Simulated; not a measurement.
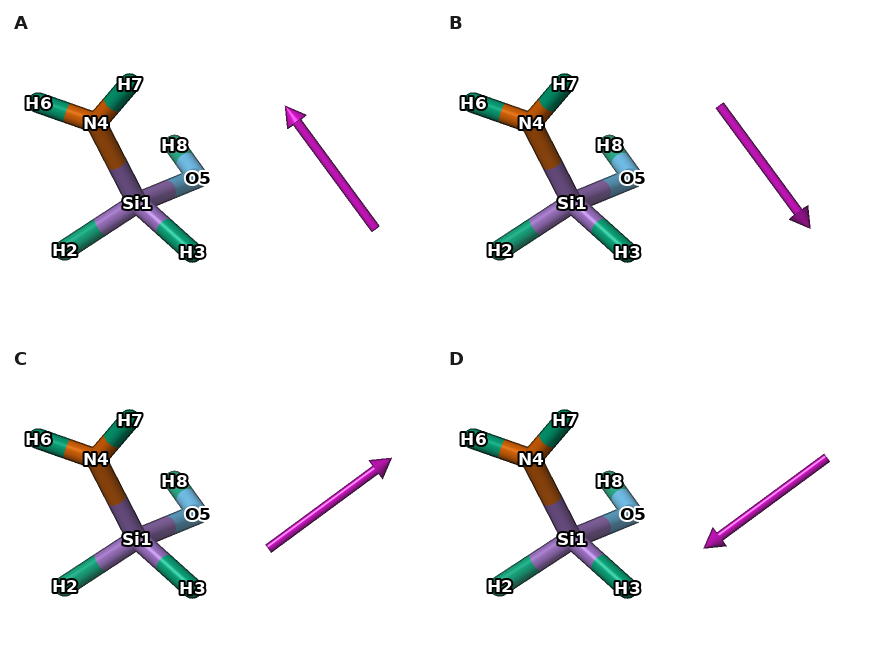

The same molecule four times, each with an arrow. The computed structure is the end point of a PBE0-D4/def2-TZVP optimisation. Method: RKS PBE0-D4/def2-TZVP.

Which arrow points along the dipole moment, from the negative to the positive end?

Answer. A. The dipole moment is 2.40 D; it points from the side of H3 to the side of H6 (the outermost atoms at the two ends).

Run time: the PBE0-D4/def2-TZVP relaxation behind this (8 atoms in its input) needed 12 s of wall time on 8 threads of Arm Neoverse V2. The host was shared, and the program was a development build.
